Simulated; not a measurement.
# Bond lengths in Sc₀.₂₇₈Al₀.₇₂₂N

A wurtzite-type alloy, Sc₀.₂₇₈Al₀.₇₂₂N, in a cell of 72 atoms. Calculated with the PBE functional (a plane-wave cutoff of 420 eV and 2 × 2 × 2 k-points). The mixed sites were filled at random, and cell and atoms were relaxed.

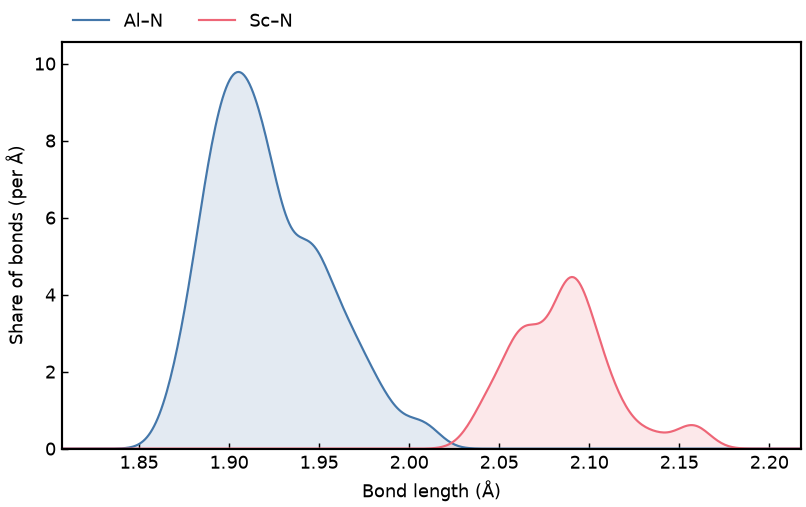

Al–N bonds average 1.922 Å and Sc–N bonds 2.086 Å. That is a difference of 0.16 Å between atoms that share one kind of site, so the atoms round them have to move. The mean over all bonds is 1.967 Å, though only 7 % of them come within 0.01 Å of it. The curves are smoothed by 0.009 Å.

Cost of the run (cell relaxation, PBE, Sc5Al13N18, 72 atoms, k-mesh 2×2×2, cutoff 420 eV): 3 min of wall time on 4 threads of Intel Xeon Platinum 8488C (Sapphire Rapids), shared host.
